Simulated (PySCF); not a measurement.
# C₄H₁₂Sn, SMILES `C[Sn](C)(C)C`: electronic structure

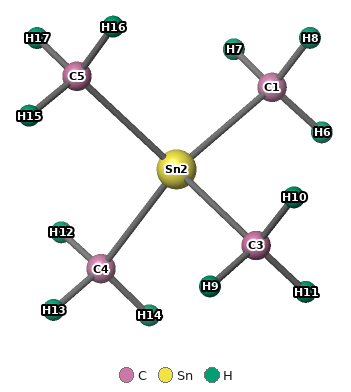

The molecule, with its atoms numbered as below. No frequency check shows the geometry to be a minimum.

Coordinates in Å:

```
C1      -1.2795   -1.6052   -0.7750
Sn2     -0.0001   -0.0001    0.0001
C3      -1.2545    1.6086    0.8081
C4       1.2472    0.7901   -1.6235
C5       1.2875   -0.7932    1.5897
H6      -1.9226   -1.2300   -1.5635
H7      -0.6754   -2.4092   -1.1802
H8      -1.9025   -2.0083    0.0133
H9      -0.6379    2.4111    1.1972
H10     -1.8775    1.2351    1.6133
H11     -1.8976    2.0129    0.0362
H12      1.8739    0.0094   -2.0354
H13      1.8861    1.5861   -1.2576
H14      0.6266    1.1882   -2.4187
H15      1.9269   -0.0141    1.9850
H16      0.6870   -1.1897    2.4011
H17      1.9144   -1.5908    1.2073
```

Part 1: Bonding charge

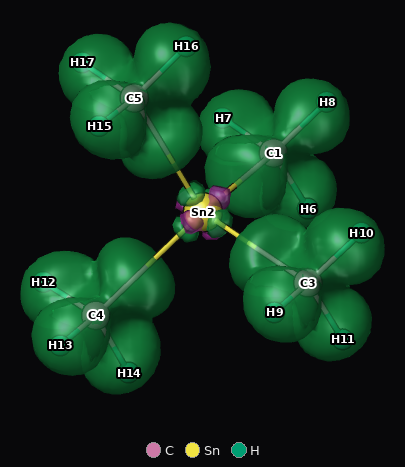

Deformation density (molecule less spherical, spin-averaged free atoms at the same positions), surfaces at ±0.09 e/Å³; green: gain, purple: loss.

Method: HF/def2-TZVP; geometry: GFN2-xTB; program: PySCF. Core potentials replace the inner electrons of Sn; spin–orbit coupling isn't included.

Q: How much density has each bond gained at its critical point, relative to the free atoms?

A: C1–H8, C4–H12, C5–H15, C3–H11 and 8 more like them: +0.70 e/Å³ at the bond critical point (bond length 1.08 Å, Mayer order 1.0). Sn2–C5, C1–Sn2, Sn2–C3 and Sn2–C4: +0.18 e/Å³ at the bond critical point (bond length 2.19 Å, Mayer order 0.9). In all, 3.7 electrons gather in the regions of gain relative to the promolecule.

Q: Where do the Hirshfeld charges lie?

A: The highest Hirshfeld charge is on Sn2 (+0.60 e), the lowest on C1, C3, C4 and C5 (−0.24 e).

Part 2: Bond critical points

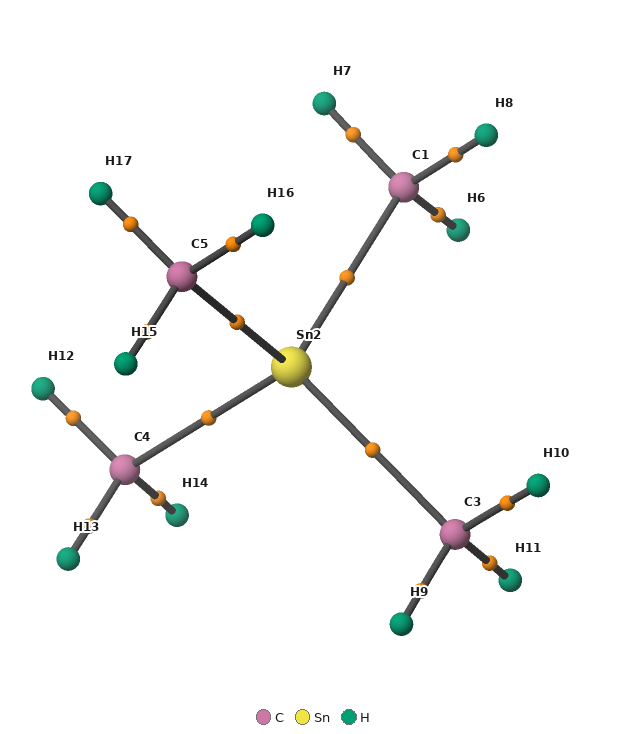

Molecular graph of the electron density (QTAIM): bond paths, bond critical points (orange), ring points (yellow, if any); weak paths are dashed.

Q: How many critical points of each kind are there, and does the count close?

A: 17 nuclei, 16 bond, 0 ring and 0 cage critical points: 17 − 16 + 0 − 0 = 1, as the Poincaré–Hopf relation requires.

Q: Give the properties at the bond critical points.

A:
```json
{"bond": "C1–H8 (12 alike)", "length (Å)": "1.083", "ρ (a.u.)": "0.283", "∇²ρ (a.u.)": "−1.02", "ε": "0.03", "H (a.u.)": "−0.301"}
{"bond": "Sn2–C5 (4 alike)", "length (Å)": "2.194", "ρ (a.u.)": "0.100", "∇²ρ (a.u.)": "+0.12", "ε": "0.00", "H (a.u.)": "−0.041"}
```

Q: What kind of interaction is Sn2–C5?

A: Polar or intermediate (positive Laplacian, negative energy density H): ρ = 0.100, ∇²ρ = +0.12, H = −0.041 a.u.

Part 3: Local ionisation energy

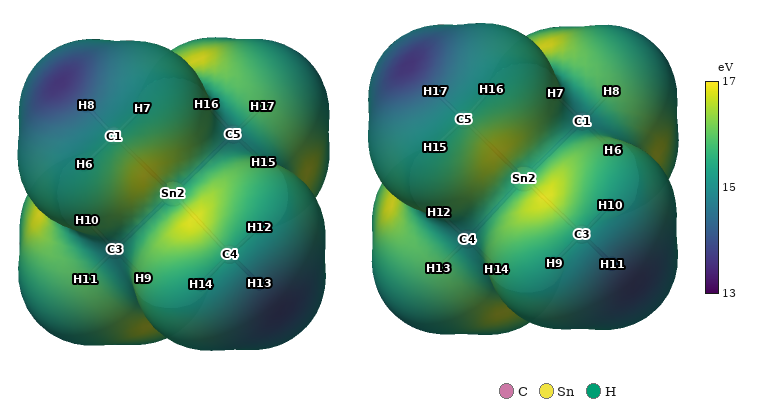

Average local ionisation energy on the surface of electron density 0.001 a.u. (back view left, front view right).

Q: Locate the minima of the map.

A: The lowest value is 13.5 eV, near H9 (1.86 Å), H10 (1.92 Å), H11 (1.93 Å) and C3 (1.99 Å). Further minima include 13.6 eV, 1.7 Å from H14; 14.9 eV, near H12 (2.10 Å), H17 (2.12 Å), H7 (2.15 Å) and Sn2 (2.21 Å), and at like points elsewhere. For comparison, the highest occupied orbital lies at −10.3 eV.

Part 4: In an electric field

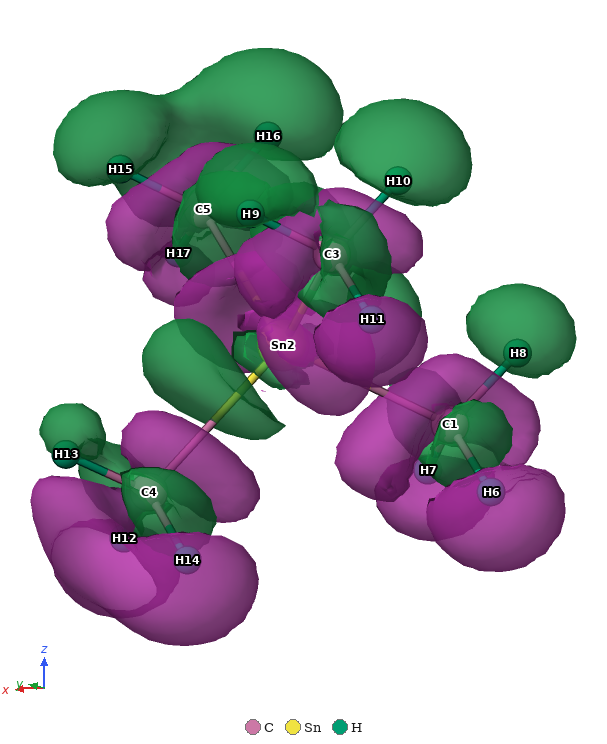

Change of the electron density in a uniform field of 0.41 V/Å, surfaces at ±0.003 e/Å³ (green: gain, purple: loss).

Computed with PySCF, PBE0/def2-SVP, geometry: GFN2-xTB. Core potentials replace the inner electrons of Sn; spin–orbit coupling isn't included. A basis without diffuse functions makes polarisabilities too small.

Q: Along which Cartesian direction does the field point?

A: Along −z: electrons gather on the +z side, against the field.

Q: What dipole is induced, and what polarisability does it imply?

A: The induced dipole is 1.63 D (along the field); α along this axis, from the fields in both directions, is 80 bohr³ (11.9 Å³).

Q: Which atoms gain and lose the most charge?

A: Electrons gather most on H16 (Hirshfeld charge changes by −0.016 e) and leave H14 most (+0.015 e); 0.153 electrons are displaced in all.

Part 5: Removing or adding an electron

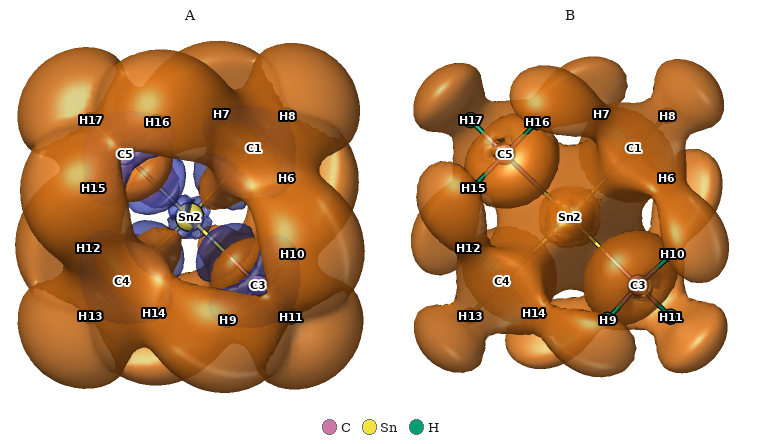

The Fukui function f⁺ from two separate SCF calculations and the density of the LUMO, at ±0.004 e/Å³ (orange positive, blue negative).

PySCF calculation, B3LYP/def2-SVP, gas phase; geometry: GFN2-xTB. Core potentials replace the inner electrons of Sn; spin–orbit coupling isn't included.

Q: Which panel is which, and how good is the frozen-orbital picture?

A: A is f⁺ (it has negative regions), B the LUMO density. The LUMO lies on Sn2 (20 %) and C1, C3, C4 and C5 (9 % each); f⁺ (Hirshfeld-condensed) is largest on Sn2 (0.13); the vertical electron affinity is −2.28 eV (the stability of the anion's solution wasn't checked; negative, but this basis has no diffuse functions, so it doesn't show that the anion is unbound). Relaxation shifts 22 % of the electron between atoms. The orbital energy is 0.74 eV.

Timing: 3 timed runs behind this (inputs of 17 atoms) took 4 to 68 s of wall time each, on one thread of Intel Xeon 6975P-C (Granite Rapids). The hosts were shared, so the times are rough.
